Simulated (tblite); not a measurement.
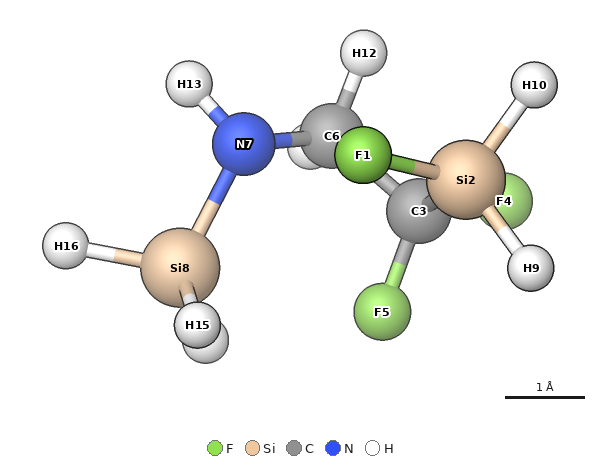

*The structure as given in the input (ball-and-stick view, seen at a tilt; atoms are numbered from 1 in the order of the input).*

**Run report: C2H8F3NSi2, geometry relaxation**

System: C2H8F3NSi2, SMILES F[SiH2]C(F)(F)CN[SiH3].
Method: GFN2-xTB geometry optimisation, gas phase (tblite 0.8.0).

It belongs to a series of runs on one base structure; here: constitutional isomer.

## Log
```
step      E/eV     max force
  0    -789.27322    2.329
  1    -789.49484    1.112
  2    -789.59590    0.966
  3    -789.64532    0.706
  4    -789.70420    0.563
  5    -789.72954    0.513
  6    -789.76793    0.561
  7    -789.79194    0.399
  8    -789.81032    0.368
  9    -789.82178    0.300
 10    -789.83086    0.267
 11    -789.83744    0.239
 12    -789.84332    0.215
 13    -789.84824    0.195
 14    -789.85183    0.171
 15    -789.85501    0.180
 16    -789.85794    0.156
 17    -789.86057    0.114
 18    -789.86301    0.116
 19    -789.86525    0.128
 20    -789.86753    0.163
 21    -789.87018    0.149
 22    -789.87295    0.141
 23    -789.87528    0.133
 24    -789.87704    0.104
 25    -789.87846    0.084
 26    -789.87977    0.099
 27    -789.88102    0.107
 28    -789.88228    0.108
 29    -789.88373    0.127
 30    -789.88553    0.123
 31    -789.88760    0.127
 32    -789.88963    0.112
 33    -789.89142    0.114
 34    -789.89306    0.107
 35    -789.89476    0.115
 36    -789.89652    0.118
 37    -789.89830    0.137
 38    -789.89992    0.102
 39    -789.90168    0.125
 40    -789.90338    0.140
 41    -789.90563    0.140
 42    -789.90854    0.184
 43    -789.91229    0.188
 44    -789.91603    0.157
 45    -789.91920    0.194
 46    -789.92202    0.216
 47    -789.92556    0.184
 48    -789.93140    0.296
 49    -789.93699    0.296
 50    -789.94551    0.537
 51    -789.95179    0.472
 52    -789.95550    0.858
 53    -789.96771    0.403
 54    -789.97386    0.152
 55    -789.97882    0.184
 56    -789.98172    0.114
 57    -789.98328    0.127
 58    -789.98543    0.122
 59    -789.98774    0.210
 60    -789.99008    0.126
 61    -789.99143    0.072
 62    -789.99215    0.094
 63    -789.99283    0.099
 64    -789.99373    0.118
 65    -789.99492    0.085
 66    -789.99640    0.075
 67    -789.99779    0.142
 68    -789.99888    0.164
 69    -790.00004    0.170
 70    -790.00140    0.094
 71    -790.00234    0.068
 72    -790.00275    0.088
 73    -790.00300    0.078
 74    -790.00339    0.058
 75    -790.00390    0.060
 76    -790.00447    0.061
 77    -790.00491    0.061
 78    -790.00526    0.065
 79    -790.00571    0.068
 80    -790.00638    0.067
 81    -790.00711    0.056
 82    -790.00763    0.050
 83    -790.00795    0.047
 84    -790.00824    0.040
 85    -790.00858    0.043
 86    -790.00905    0.049
 87    -790.00924    0.038
 88    -790.00935    0.026
 89    -790.00946    0.031
 90    -790.00963    0.044
 91    -790.00985    0.042
 92    -790.01007    0.034
 93    -790.01027    0.029
 94    -790.01049    0.036
 95    -790.01068    0.049
 96    -790.01082    0.039
 97    -790.01093    0.025
 98    -790.01106    0.033
 99    -790.01127    0.050
100    -790.01165    0.079
101    -790.01214    0.082
102    -790.01251    0.045
103    -790.01269    0.029
104    -790.01281    0.029
105    -790.01303    0.057
106    -790.01343    0.086
107    -790.01406    0.089
108    -790.01465    0.052
109    -790.01497    0.036
110    -790.01513    0.034
111    -790.01532    0.052
112    -790.01563    0.071
113    -790.01602    0.060
114    -790.01633    0.039
115    -790.01651    0.024
116    -790.01660    0.022
117    -790.01670    0.025
118    -790.01683    0.043
119    -790.01701    0.038
120    -790.01723    0.051
121    -790.01743    0.035
122    -790.01760    0.029
123    -790.01770    0.026
124    -790.01780    0.025
125    -790.01794    0.027
126    -790.01810    0.027
127    -790.01830    0.025
128    -790.01851    0.030
129    -790.01874    0.046
130    -790.01896    0.051
131    -790.01913    0.037
132    -790.01923    0.032
133    -790.01929    0.017
134    -790.01934    0.017
135    -790.01941    0.016
136    -790.01946    0.017
137    -790.01955    0.021
138    -790.01961    0.016
139    -790.01964    0.012
140    -790.01966    0.009
```

## Trajectory as extended XYZ (Å, eV, eV/Å), 7 of the 141 frames kept, from step=0 to step=140
```
16
Properties=species:S:1:pos:R:3:forces:R:3 step=0 energy=-789.27322
F    -1.2313    0.8797   -1.4248   -1.0740  -1.2300   1.1010
Si   -1.9922   -0.1372   -0.3308   -0.7530   1.1400  -1.6240
C    -0.7772   -0.7179    0.9894   -0.4650   0.5630  -0.8350
F    -1.5082   -1.2227    2.0408    0.6220  -0.0500  -0.0290
F     0.0205   -1.7025    0.4993   -0.2770  -0.7620   0.4320
C     0.0525    0.4596    1.3658    0.1360   1.3390   1.9010
N     0.8006    1.0075    0.2741    1.3670   0.1750   0.0790
Si    1.9463   -0.0766   -0.5108    0.6140   0.1360  -0.2490
H    -2.5545   -1.3342   -0.9242    0.1600  -0.0380  -0.3360
H    -3.1067    0.6136    0.2870    0.5210   0.0000  -0.1330
H     0.6836    0.1697    2.2390   -0.0360   0.1660  -0.1800
H    -0.6406    1.2766    1.7197    0.3240  -0.7300  -0.0130
H     1.2775    1.8917    0.5727   -0.7910  -1.0860  -0.3580
H     2.2704   -1.2966    0.2372    0.1680   0.2400   0.0570
H     1.5473   -0.4871   -1.8568   -0.3320   0.1100   0.1180
H     3.2043    0.6855   -0.6541   -0.1850   0.0270   0.0710
16
Properties=species:S:1:pos:R:3:forces:R:3 step=23 energy=-789.87528
F    -1.4233    0.7827   -1.4986    0.0060   0.0260   0.0180
Si   -2.1272   -0.1563   -0.4078   -0.0080   0.0170  -0.0330
C    -0.8414   -0.6305    0.9521    0.0660  -0.0230   0.0520
F    -1.5589   -1.0652    2.0487   -0.0360  -0.0160   0.0190
F    -0.1256   -1.7347    0.5752   -0.0220  -0.1190  -0.0540
C     0.1228    0.4419    1.4484    0.0360   0.0690   0.0870
N     1.0002    0.9078    0.4136   -0.0060   0.0180   0.0170
Si    2.0924   -0.0714   -0.5040   -0.0230   0.0250   0.0080
H    -2.5545   -1.3531   -1.1020    0.0160  -0.0360  -0.0210
H    -3.1484    0.6434    0.2464   -0.0040   0.0390  -0.0180
H     0.6716    0.0202    2.3067    0.0340  -0.0730  -0.0420
H    -0.4955    1.2577    1.8320   -0.0140   0.0800  -0.0220
H     1.1867    1.8927    0.4885    0.0300  -0.0230  -0.0260
H     2.5442   -1.2402    0.2512   -0.0170   0.0380   0.0230
H     1.4072   -0.4782   -1.7332    0.0050  -0.0500   0.0010
H     3.2419    0.7919   -0.7937   -0.0650   0.0290  -0.0080
16
Properties=species:S:1:pos:R:3:forces:R:3 step=47 energy=-789.92556
F    -1.2696    0.9087   -1.4610    0.0170   0.0430   0.0490
Si   -2.0597   -0.0675   -0.4610    0.0470   0.0280  -0.0170
C    -0.9084   -0.6061    1.0028    0.0330  -0.0130   0.0030
F    -1.7074   -0.9523    2.0743    0.0100   0.0840  -0.0180
F    -0.3293   -1.8007    0.6460    0.0770  -0.0110   0.0090
C     0.1836    0.3428    1.5214   -0.0240  -0.0380   0.0170
N     1.0030    0.8814    0.4739    0.0250  -0.0140   0.1320
Si    2.0663   -0.0610   -0.5063   -0.0580   0.0510   0.0270
H    -2.3378   -1.2596   -1.2347   -0.0540  -0.0290  -0.0160
H    -3.1590    0.7222    0.0653    0.0110  -0.0010   0.0220
H     0.7990   -0.2426    2.2251   -0.0760   0.0560  -0.0630
H    -0.3286    1.1297    2.0892    0.1070  -0.0540  -0.1200
H     0.9596    1.8820    0.3776   -0.0850  -0.1510  -0.0630
H     2.8479   -0.9414    0.3716   -0.0310   0.0460  -0.0310
H     1.3458   -0.8801   -1.4912    0.0150   0.0350   0.0420
H     2.8867    0.9535   -1.1693   -0.0130  -0.0320   0.0280
16
Properties=species:S:1:pos:R:3:forces:R:3 step=70 energy=-790.00140
F    -1.1878    1.0172   -1.3814    0.0040   0.0230  -0.0020
Si   -2.0005   -0.0212   -0.4612   -0.0580  -0.0210  -0.0160
C    -0.8959   -0.6142    1.0138    0.0160  -0.0200  -0.0270
F    -1.7399   -0.9266    2.0593    0.0330   0.0180   0.0190
F    -0.3332   -1.8231    0.6784    0.0230  -0.0080   0.0110
C     0.2043    0.3150    1.5487   -0.0080  -0.0170  -0.0430
N     1.0425    0.8831    0.5370    0.0240  -0.0830   0.0130
Si    2.0695   -0.0671   -0.4823   -0.0420   0.0420   0.0020
H    -2.2862   -1.1579   -1.3131   -0.0040   0.0050   0.0090
H    -3.0891    0.7518    0.1065   -0.0370   0.0180  -0.0050
H     0.8282   -0.2725    2.2284    0.0070  -0.0250   0.0170
H    -0.2944    1.1027    2.1214    0.0080   0.0040   0.0340
H     0.6097    1.6782    0.0976   -0.0120   0.0790  -0.0490
H     2.8966   -0.8656    0.4166    0.0040   0.0120   0.0340
H     1.3743   -0.9539   -1.4245    0.0040  -0.0180  -0.0060
H     2.7943    0.9630   -1.2215    0.0390  -0.0110   0.0110
16
Properties=species:S:1:pos:R:3:forces:R:3 step=93 energy=-790.01027
F    -1.2936    1.0232   -1.3557   -0.0070   0.0190   0.0060
Si   -2.0768   -0.0292   -0.4240   -0.0050  -0.0020   0.0040
C    -0.8914   -0.6093    0.9942    0.0040   0.0040   0.0070
F    -1.6714   -0.9611    2.0759   -0.0040  -0.0050   0.0010
F    -0.3077   -1.7948    0.6119    0.0030  -0.0010   0.0050
C     0.2073    0.3369    1.5045   -0.0040   0.0040   0.0030
N     1.0398    0.8947    0.4848    0.0020  -0.0200   0.0040
Si    2.1157   -0.0705   -0.4636   -0.0020   0.0120   0.0060
H    -2.3701   -1.1652   -1.2734   -0.0080  -0.0060  -0.0050
H    -3.1689    0.7204    0.1705    0.0100   0.0040   0.0030
H     0.8385   -0.2429    2.1864   -0.0110  -0.0030  -0.0110
H    -0.2866    1.1276    2.0791   -0.0120  -0.0020  -0.0100
H     0.6004    1.6680    0.0111   -0.0070   0.0200  -0.0030
H     2.8003   -0.9250    0.5004    0.0230  -0.0130   0.0130
H     1.4723   -0.8902   -1.4972    0.0020  -0.0250  -0.0090
H     2.9849    0.9264   -1.0816    0.0150   0.0150  -0.0160
16
Properties=species:S:1:pos:R:3:forces:R:3 step=117 energy=-790.01670
F    -1.4417    1.1752   -1.2373   -0.0110  -0.0010   0.0040
Si   -2.1677    0.0189   -0.3832   -0.0130  -0.0050  -0.0030
C    -0.9309   -0.6167    0.9659    0.0010   0.0020  -0.0110
F    -1.6694   -0.9652    2.0781    0.0010  -0.0100  -0.0050
F    -0.3868   -1.8077    0.5478    0.0210   0.0100  -0.0080
C     0.1997    0.3109    1.4409    0.0010   0.0000  -0.0070
N     1.0289    0.8350    0.4025    0.0020   0.0160   0.0010
Si    2.2308   -0.0904   -0.4221   -0.0010   0.0140   0.0050
H    -2.4517   -1.0502   -1.3191    0.0130   0.0030   0.0040
H    -3.2641    0.6817    0.2983   -0.0070   0.0090  -0.0010
H     0.8265   -0.2704    2.1241    0.0030  -0.0010   0.0030
H    -0.2751    1.1204    2.0069    0.0070   0.0080  -0.0030
H     0.5795    1.5718   -0.1178    0.0010  -0.0100   0.0060
H     2.9824   -0.7547    0.6406    0.0020  -0.0140  -0.0040
H     1.7252   -1.0821   -1.3799   -0.0030  -0.0080   0.0150
H     3.0068    0.9325   -1.1221   -0.0150  -0.0130   0.0040
16
Properties=species:S:1:pos:R:3:forces:R:3 step=140 energy=-790.01966
F    -1.5509    1.2853   -1.1366   -0.0030   0.0000   0.0000
Si   -2.2258    0.0525   -0.3492    0.0010  -0.0020  -0.0020
C    -0.9316   -0.6180    0.9276   -0.0060   0.0010  -0.0010
F    -1.6236   -1.0359    2.0455    0.0040   0.0010   0.0010
F    -0.3710   -1.7735    0.4380   -0.0020   0.0020   0.0060
C     0.1920    0.3178    1.4033   -0.0020  -0.0020  -0.0050
N     1.0341    0.8149    0.3626    0.0040   0.0010   0.0030
Si    2.2826   -0.1185   -0.3793   -0.0020  -0.0030   0.0010
H    -2.4867   -0.9672   -1.3448    0.0020   0.0060  -0.0050
H    -3.3289    0.6397    0.3885    0.0020  -0.0080   0.0020
H     0.8093   -0.2498    2.1061    0.0000   0.0030   0.0030
H    -0.2882    1.1415    1.9445    0.0030  -0.0030   0.0020
H     0.5768    1.5100   -0.2054   -0.0020   0.0060  -0.0010
H     3.0599   -0.6608    0.7346   -0.0070  -0.0030  -0.0050
H     1.8337   -1.2090   -1.2529    0.0030  -0.0050   0.0030
H     3.0107    0.8799   -1.1587    0.0040   0.0050  -0.0020
```

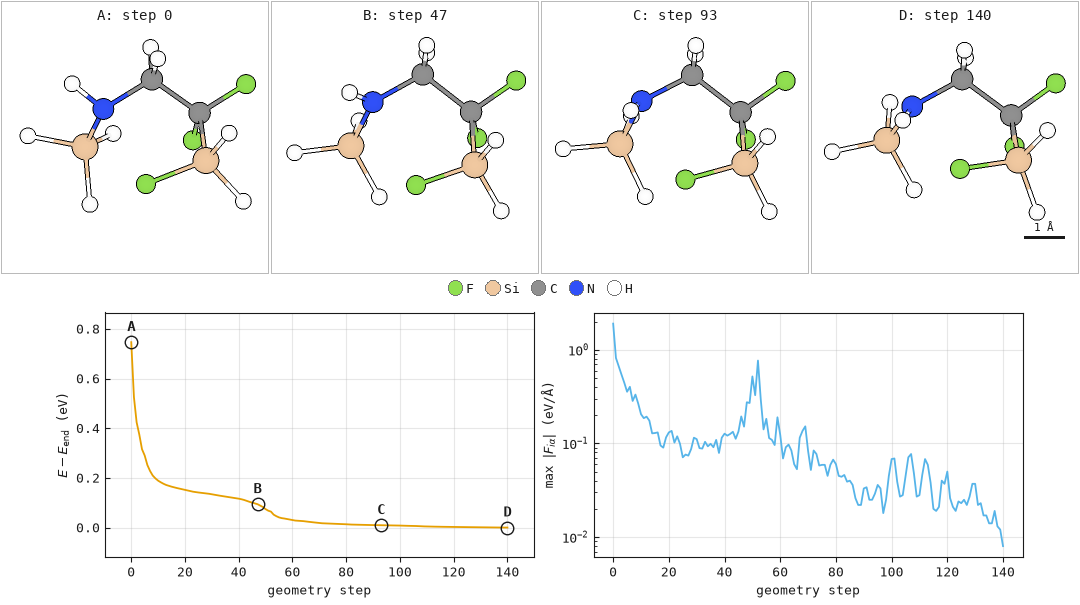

*Frames of the relaxation (ball-and-stick view, seen at a tilt) above the curves, on which the letters mark them (steps are counted from 0).*

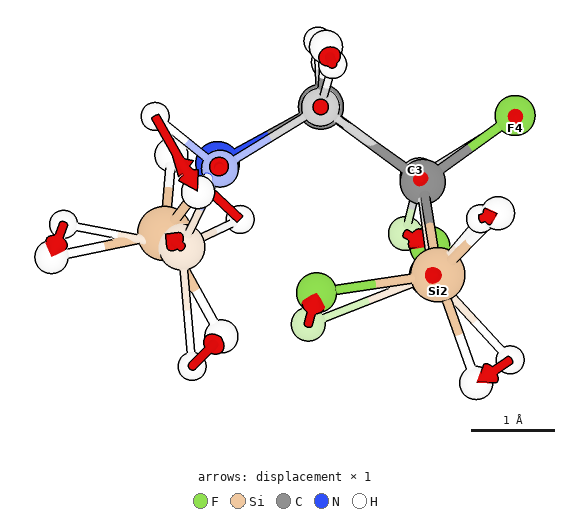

*Start (faint) and end (solid) with the displacements as red arrows, at true length (ball-and-stick view, seen at a tilt). The two geometries are laid on each other by the best rigid fit.*

H14 moves most after the best rigid fit: 1.15 Å. Largest moves by element: H 1.15 Å, F 0.61 Å, Si 0.36 Å, N 0.31 Å, C 0.21 Å. Among the contacts that change: F1–Si2 1.676 → 1.611 Å, Si2–C3 1.886 → 1.938 Å, C3–C6 1.489 → 1.538 Å, N7–H13 1.048 → 1.007 Å. Among the angles that change: H9–Si2–H10 107.3° → 119.8°, Si2–C3–C6 107.0° → 118.8°, N7–Si8–H14 115.4° → 104.9°. The energy falls by 0.746 eV in 140 geometry steps. Largest force component: 1.9 eV/Å at the start, 0.008 eV/Å at the end. (Atoms are counted from 1 in the order of the input.)

The run was set up as follows.

## The input
```
{"job": {"kind": "relax", "xc": "GFN2-xTB", "basis": "xTB"}, "charge": 0, "multiplicity": 1}
F     -1.231300     0.879700    -1.424800
Si    -1.992200    -0.137200    -0.330800
C     -0.777200    -0.717900     0.989400
F     -1.508200    -1.222700     2.040800
F      0.020500    -1.702500     0.499300
C      0.052500     0.459600     1.365800
N      0.800600     1.007500     0.274100
Si     1.946300    -0.076600    -0.510800
H     -2.554500    -1.334200    -0.924200
H     -3.106700     0.613600     0.287000
H      0.683600     0.169700     2.239000
H     -0.640600     1.276600     1.719700
H      1.277500     1.891700     0.572700
H      2.270400    -1.296600     0.237200
H      1.547300    -0.487100    -1.856800
H      3.204300     0.685500    -0.654100
```

The first line tells a small driver script what to run in tblite; the rest is the geometry in Å.

Run as:
```bash
OMP_NUM_THREADS=1 python <driver script> task.json out
```

## Results in brief

| quantity | value |
| --- | --- |
| outcome | converged |
| total energy | −790.0197 eV |
| hardware | 1 CPU thread, shared host |
| wall time | 1.7 s |
| peak memory | 0.18 GiB |

Hardware: one thread of Arm Neoverse N1. The machine was shared with other jobs.
